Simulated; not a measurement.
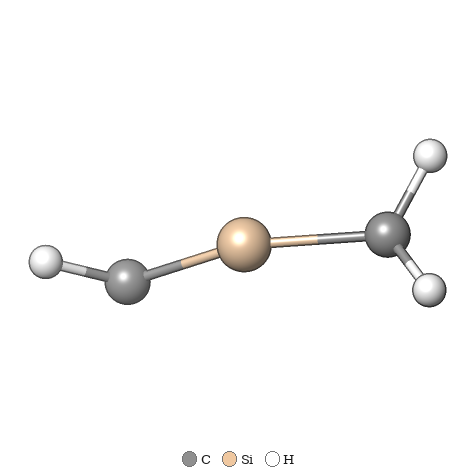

Rendered structure (ball-and-stick style). Every bond is drawn as one stick, whatever its order.

The species has charge −1 and is a spin singlet. Computed geometry: PBE-D4/def2-SVPD optimisation. No frequency run is at hand to confirm it as a minimum.

Question: Count the atoms of each element.

Answer: C₂H₃Si⁻, 6 atoms: 2 carbon, 3 hydrogen and 1 silicon.

Question: How many sets of symmetry-equivalent atoms are there?

Answer: 5: 1 C, 1 Si, 1 C, 2 H, 1 H.

Run time: the run behind this (6 atoms in its input) took 12 s of wall time on 2 threads of Arm Neoverse V1. The host was shared with other jobs. The program was a development build.
